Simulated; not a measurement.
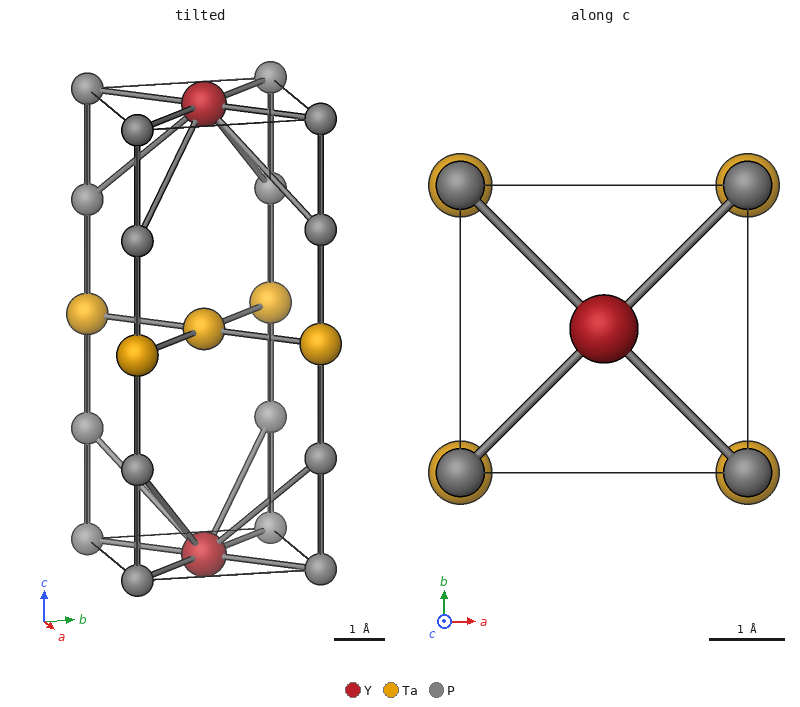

The figure gives a ball-and-stick picture of the atoms, viewed slightly off an axis and along the c axis. Atoms at the boundary of the conventional unit cell (the box) are drawn once for each face, edge or corner they touch. Cell: a = 3.84 Å, b = 3.84 Å, c = 9.34 Å, α = 90.00°, β = 90.00°, γ = 90.00°.

It derives from a random cell made by a generator, so it need not be a real form of the compound. Earlier steps of the study, as a rule a relaxation of our own, may have changed the cell and positions, so they can lie some per cent off the listed ones. The program was used for an electronic-structure calculation on it.

Q: What can be read from this drawing?

A: It has the composition YTa2P3. The symmetry is that of P4/mmm (No. 123), on a primitive tetragonal lattice. In the cell are 1 Y, 2 Ta, 3 P, which makes 1 formula unit. The coordination, counted out to bonding distance, is Y 12, Ta 4 to 6 (mean 5.0) and P 6.

Setup: DFT PBE, scalar-relativistic, plane waves, PAW; plane-wave cutoff 420 eV, k-grid 10×10×4, Gaussian smearing of 0.1 eV, no spin polarisation.

Q: What is the electronic character?

A: A metal: bands cross the Fermi level.

Q: What does a Bader analysis give?

A: Y +1.73 e; Ta +0.40 e; P -0.97 to -0.78 e.

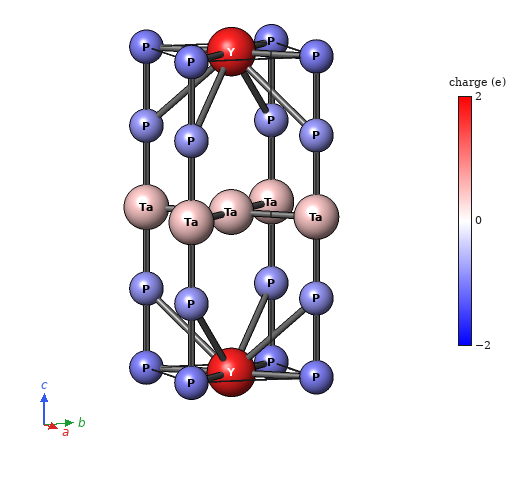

The atoms coloured by those charges. The run's cell of 6 atoms is drawn.

Q: Has the structure come to rest?

A: Yes. All forces vanish to within 0.01 eV/Å. The pressure is 0.0 GPa, close to zero.

The PBE single point behind this (6 atoms in its input) took 4.2 min on one thread of Intel Xeon at 2.5 GHz (Skylake/Cascade Lake), with a peak memory of 0.72 GiB. Command: `dft run input.yaml --threads 1 --pin off --max-ram 2560MiB --backend cpu --events-out ev --progress --plain --runs-dir out`. The host was shared, and the program was a development build.
